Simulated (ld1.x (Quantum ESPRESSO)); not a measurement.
# Sm: generating and testing a PAW potential, part 2 of 2

Aim: build the potential from the settings below, then test how well it stands in for the atom: other configurations, scattering, ghost states and the plane-wave cutoff that it needs.

ld1.x (Quantum ESPRESSO) 7.5; LDA (PW92), scalar-relativistic. Earlier steps stand in the parts before.

## (3) Transferability test

File Sm.test.in:

```
 &input
   title='Sm', zed=62., rel=1, dft='PW', iswitch=2,
   config='[Xe] 4f6 5d0 6s1 6p1'
 /
 &test
   file_pseudo='Sm.UPF', nconf=10,
   configts(1)='4d10 4f6 5s2 5p6 5d0 6s1 6p1',
   configts(2)='4d10 4f6 5s2 5p6 5d0 6s2 6p0',
   configts(3)='4d10 4f6 5s2 5p6 5d0 6s1 6p0',
   configts(4)='4d10 4f6 5s2 5p6 5d0 6s0 6p0',
   configts(5)='4d10 4f6 5s2 5p6 5d0 6s0 6p2',
   configts(6)='4d10 4f6 5s2 5p6 5d0 6s1.5 6p0',
   configts(7)='4d9 4f6 5s2 5p6 5d0 6s2 6p0',
   configts(8)='4d10 4f6 5s2 5p6 5d1 6s0 6p0',
   configts(9)='4d10 4f6 5s2 5p6 5d0 6s1 6p1', lsdts(9)=1,
   configts(10)='4d10 4f6 5s2 5p6 5d0 6s2 6p0', lsdts(10)=1
 /
```

Run with:

```bash
ld1.x < Sm.test.in > Sm.test.out
```

Sm.test.out, the pseudopotential blocks, each with the warnings that came before it:

```text
     Warning: n=3, l=2 expected 0 nodes, found 1
     ---------------------- Testing the pseudopotential ----------------------

     Sm
     scalar relativistic calculation

     atomic number is 62.00   valence charge is 26.00
     dft =SLA  PW   NOGX NOGC   lsd =0 sic =0 latt =0  beta=0.20 tr2=1.0E-14
     mesh =1259 r(mesh) =  99.27220 xmin = -7.00 dx = 0.01250

     n l     nl             e AE (Ry)        e PS (Ry)    De AE-PS (Ry)
     3 2     4D   1(10.00)       -9.55171       -9.55180        0.00010
     4 3     4F   1( 6.00)       -0.29082       -0.29090        0.00007
     1 0     5S   1( 2.00)       -3.28719       -3.28723        0.00004
     2 1     5P   1( 6.00)       -1.81086       -1.81090        0.00004
     4 2     5D   1( 0.00)       -0.20779       -0.20781        0.00002
     2 0     6S   1( 1.00)       -0.32821       -0.32821       -0.00000
     3 1     6P   1( 1.00)       -0.13527       -0.13527        0.00000

     eps = 4.3E-15  iter = 13

     Etot =  -20839.808033 Ry,  -10419.904016 Ha, -283540.032833 eV
     Etotps = -1029.157792 Ry,    -514.578896 Ha,  -14002.405090 eV

     Ekin =     944.504699 Ry,     472.252349 Ha,   12850.641084 eV
     Encl =   -2055.596426 Ry,   -1027.798213 Ha,  -27967.814154 eV
     Ehrt =     537.876870 Ry,     268.938435 Ha,    7318.187628 eV
     Ecxc =    -455.942934 Ry,    -227.971467 Ha,   -6203.419648 eV
     (Ecc =     -40.090422 Ry,     -20.045211 Ha,    -545.457976 eV)

     ---------------------- End of pseudopotential test ----------------------

     ---------------------- Testing the pseudopotential ----------------------

     Sm
     [...]
     n l     nl             e AE (Ry)        e PS (Ry)    De AE-PS (Ry)
     3 2     4D   1(10.00)       -9.45733       -9.47807        0.02074  !
     4 3     4F   1( 6.00)       -0.19604       -0.21182        0.01578  !
     1 0     5S   1( 2.00)       -3.18934       -3.19744        0.00810  !
     2 1     5P   1( 6.00)       -1.71424       -1.72361        0.00937  !
     4 2     5D   1( 0.00)       -0.13471       -0.13847        0.00376
     2 0     6S   1( 2.00)       -0.27352       -0.27203       -0.00148
     3 1     6P   1( 0.00)       -0.09224       -0.09252        0.00028

     eps = 4.4E-17  iter = 21

     Etot =  -20839.994721 Ry,  -10419.997361 Ha, -283542.572859 eV
     Etotps = -1029.343588 Ry,    -514.671794 Ha,  -14004.932979 eV
     dEtot_ae =      -0.186689 Ry
     dEtot_ps =      -0.185796 Ry,   Delta E=      -0.000892 Ry

     [...]
     ---------------------- End of pseudopotential test ----------------------

     ---------------------- Testing the pseudopotential ----------------------

     Sm
     [...]
     n l     nl             e AE (Ry)        e PS (Ry)    De AE-PS (Ry)
     3 2     4D   1(10.00)       -9.91060       -9.90488       -0.00572  !
     4 3     4F   1( 6.00)       -0.64991       -0.64567       -0.00424
     1 0     5S   1( 2.00)       -3.64799       -3.64618       -0.00181
     2 1     5P   1( 6.00)       -2.17118       -2.16893       -0.00224
     4 2     5D   1( 0.00)       -0.54655       -0.54561       -0.00094
     2 0     6S   1( 1.00)       -0.63774       -0.63881        0.00108
     3 1     6P   1( 0.00)       -0.40041       -0.40074        0.00033

     eps = 9.8E-15  iter = 17

     Etot =  -20839.543001 Ry,  -10419.771500 Ha, -283536.426893 eV
     Etotps = -1028.892573 Ry,    -514.446287 Ha,  -13998.796609 eV
     dEtot_ae =       0.265032 Ry
     dEtot_ps =       0.265218 Ry,   Delta E=      -0.000187 Ry

     [...]
     ---------------------- End of pseudopotential test ----------------------

     ---------------------- Testing the pseudopotential ----------------------

     Sm
     [...]
     n l     nl             e AE (Ry)        e PS (Ry)    De AE-PS (Ry)
     3 2     4D   1(10.00)      -10.43686      -10.37454       -0.06233  !
     4 3     4F   1( 6.00)       -1.17610       -1.13116       -0.04494  !
     1 0     5S   1( 2.00)       -4.18038       -4.16724       -0.01314  !
     2 1     5P   1( 6.00)       -2.69903       -2.68054       -0.01849  !
     4 2     5D   1( 0.00)       -1.01256       -1.00616       -0.00640  !
     2 0     6S   1( 0.00)       -1.01339       -1.04315        0.02976  !
     3 1     6P   1( 0.00)       -0.71104       -0.72836        0.01732  !

     eps = 7.3E-16  iter = 28

     Etot =  -20838.713284 Ry,  -10419.356642 Ha, -283525.138017 eV
     Etotps = -1028.052513 Ry,    -514.026257 Ha,  -13987.367006 eV
     dEtot_ae =       1.094749 Ry
     dEtot_ps =       1.105279 Ry,   Delta E=      -0.010530 Ry

     [...]
     ---------------------- End of pseudopotential test ----------------------

     ---------------------- Testing the pseudopotential ----------------------

     Sm
     [...]
     n l     nl             e AE (Ry)        e PS (Ry)    De AE-PS (Ry)
     3 2     4D   1(10.00)       -9.63797       -9.61025       -0.02772  !
     4 3     4F   1( 6.00)       -0.37732       -0.35625       -0.02107  !
     1 0     5S   1( 2.00)       -3.37656       -3.36657       -0.01000  !
     2 1     5P   1( 6.00)       -1.89860       -1.88703       -0.01157  !
     4 2     5D   1( 0.00)       -0.27311       -0.26797       -0.00514  !
     2 0     6S   1( 0.00)       -0.37401       -0.37773        0.00372
     3 1     6P   1( 2.00)       -0.16888       -0.16934        0.00045

     eps = 6.5E-15  iter = 31

     Etot =  -20839.608951 Ry,  -10419.804476 Ha, -283537.324197 eV
     Etotps = -1028.957202 Ry,    -514.478601 Ha,  -13999.675930 eV
     dEtot_ae =       0.199081 Ry
     dEtot_ps =       0.200590 Ry,   Delta E=      -0.001509 Ry

     [...]
     ---------------------- End of pseudopotential test ----------------------

     ---------------------- Testing the pseudopotential ----------------------

     Sm
     [...]
     n l     nl             e AE (Ry)        e PS (Ry)    De AE-PS (Ry)
     3 2     4D   1(10.00)       -9.67330       -9.68343        0.01013  !
     4 3     4F   1( 6.00)       -0.41240       -0.42005        0.00765  !
     1 0     5S   1( 2.00)       -3.40796       -3.41171        0.00375
     2 1     5P   1( 6.00)       -1.93230       -1.93664        0.00434
     4 2     5D   1( 0.00)       -0.33148       -0.33322        0.00175
     2 0     6S   1( 1.50)       -0.45001       -0.44881       -0.00120
     3 1     6P   1( 0.00)       -0.24012       -0.23995       -0.00017

     eps = 1.9E-15  iter = 24

     Etot =  -20839.814465 Ry,  -10419.907232 Ha, -283540.120350 eV
     Etotps = -1029.163989 Ry,    -514.581994 Ha,  -14002.489406 eV
     dEtot_ae =      -0.006432 Ry
     dEtot_ps =      -0.006197 Ry,   Delta E=      -0.000235 Ry

     [...]
     ---------------------- End of pseudopotential test ----------------------
```

4 tests gave no usable energy difference (4d9 4f6 5s2 5p6 5d0 6s2 6p0; 4d10 4f6 5s2 5p6 5d1 6s0 6p0); the test run stopped with "negative rho".

The tests as a table, with energies relative to 4d10 4f6 5s2 5p6 5d0 6s1 6p1.

```csv
valence configuration,charge,ΔE all-electron (eV),error AE − PS (meV)
4d10 4f6 5s2 5p6 5d0 6s2 6p0,0,-2.540,-12
4d10 4f6 5s2 5p6 5d0 6s1 6p0,+1,3.606,-2.5
4d10 4f6 5s2 5p6 5d0 6s0 6p0,+2,14.895,-143
4d10 4f6 5s2 5p6 5d0 6s0 6p2,0,2.709,-21
4d10 4f6 5s2 5p6 5d0 6s1.5 6p0,+0.5,-0.088,-3.2
```

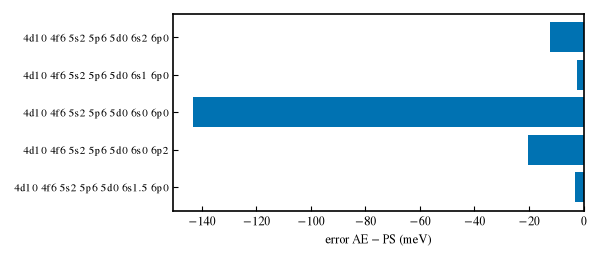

Error of the potential in each test configuration.

## (4) Logarithmic derivatives

Taken from the files of the generation run. The phase is arctan(r·u′/u) with u = r·R, unwrapped, with energies in Ry. A pole is an energy at which the radial function vanishes at the test radius. The pseudo phase is shifted by a multiple of π to meet the all-electron one at the reference energy. Levels narrower than the energy grid can be missing from the poles. The last column is the largest difference on the grid between −1 and +1 Ry.

| channel | radius (bohr) | reference (Ry) | poles AE | poles PS | window around the reference with phases within 0.05 rad (Ry) | largest difference near zero (rad) |
| --- | --- | --- | --- | --- | --- | --- |
| s | 2.76 | -0.33 | -3.17, 3.48 | -3.17, 3.41 | the whole range | 0.002 |
| p | 2.76 | -0.14 | -1.51, 4.95 | -1.51, 4.28 | below 1.4 | 0.009 |
| d | 2.76 | -0.21 | -9.54, 0.90 | -9.54, 0.92 | below 2.6 | 0.005 |
| f | 2.76 | -0.29 | -0.23, 3.92 | -0.23, 3.92 | the whole range | 0.006 |

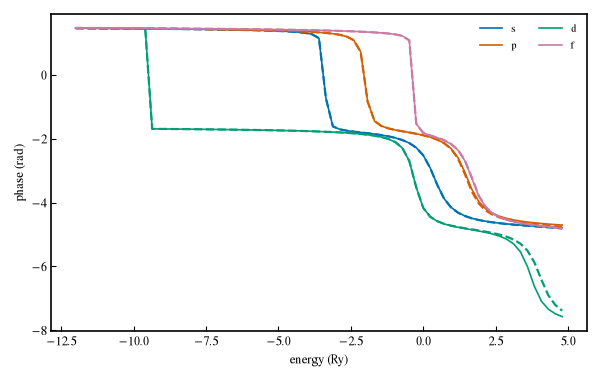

All-electron (solid) and pseudo (dashed) phases against energy.

## (5) Plane-wave convergence, by spherical Bessel functions

This step uses the generator's waves and projectors in a separate script. Basis: spherical Bessel functions vanishing at 20 bohr, q² up to the cutoff; potential fixed at the reference.

All-electron valence levels (Ry): 5s -3.2872, 6s -0.3282, 5p -1.8109, 6p -0.1353, 4d -9.5517, 5d -0.2078, 4f -0.2908. The lowest levels of each channel (Ry) by cutoff; the last column sums, over occupied levels, occupation times the distance from the level at 400 Ry. A positive value at high cutoff is not a bound level.

```csv
cutoff (Ry),s #1,s #2,p #1,p #2,d #1,d #2,f #1,Σ f·Δε (mRy)
8,-3.2862,-0.3092,-1.7969,-0.1211,-0.2818,0.0136,0.0703,94986.6
25,-3.2872,-0.3283,-1.8109,-0.1352,-3.8823,-0.0796,0.0702,58861.6
50,-3.2872,-0.3284,-1.8109,-0.1353,-9.2053,-0.2041,0.0701,5630.2
100,-3.2872,-0.3284,-1.8110,-0.1353,-9.5489,-0.2079,-0.2626,198.7
180,-3.2872,-0.3284,-1.8110,-0.1353,-9.5516,-0.2080,-0.2901,6.8
300,-3.2872,-0.3284,-1.8110,-0.1353,-9.5517,-0.2080,-0.2909,0.3
400,-3.2872,-0.3284,-1.8110,-0.1353,-9.5517,-0.2080,-0.2909,0.0
```

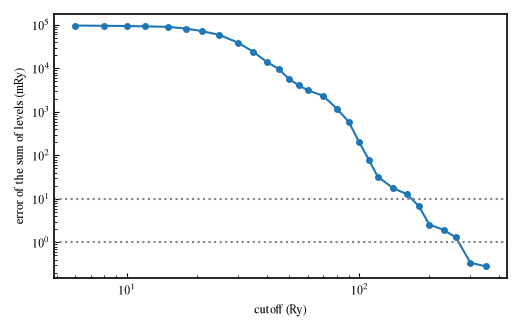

Occupation-weighted error of the valence levels against the cutoff; the dotted lines mark 10 and 1 mRy.

The sum stays within 10 mRy from 180 Ry and within 1 mRy from 300 Ry. The sum leaves out empty levels, which can need more. Ghost test: no level below the all-electron spectrum of its channel (s, p, d, f tested).

## (6) Outcome

What follows sums up all 2 parts.

```
                                                quantity                                                          value
               cutoffs for 10 and 1 mRy, occupied levels                                              180 Ry and 300 Ry
                                            bound ghosts                                                     none found
                            largest test error (AE − PS)  -143 meV, for 4d10 4f6 5s2 5p6 5d0 6s0 6p0 (4 tests unsolved)
largest phase difference near zero energy, channels read                                                      0.009 rad
         lowest eigenvalue of the overlap (Bessel basis)                                                      0.067 (s)
```

**Reading.** The worst unpolarised test, 4d10 4f6 5s2 5p6 5d0 6s0 6p0, is off by 143 meV on 14.9 eV; by total energies transferability rates as poor. The test run broke off, so later configurations gave nothing; the verdict rests on few tests. By its cutoff, 180 Ry for the looser tolerance, it is very hard. The slowest occupied level is 4f: taken alone it needs 180 Ry to come within 1 mRy, against 140 Ry for 4d. The Bessel-basis test finds no level below the valence levels. Near zero energy the phases of the channels with partial waves agree within 0.009 rad. These are tests on the free atom; a crystal test is still owed.

The run behind this took 4.6 s (wall time) on one thread of Intel Xeon Platinum 8259CL. The machine was shared with other jobs, which can slow a run.
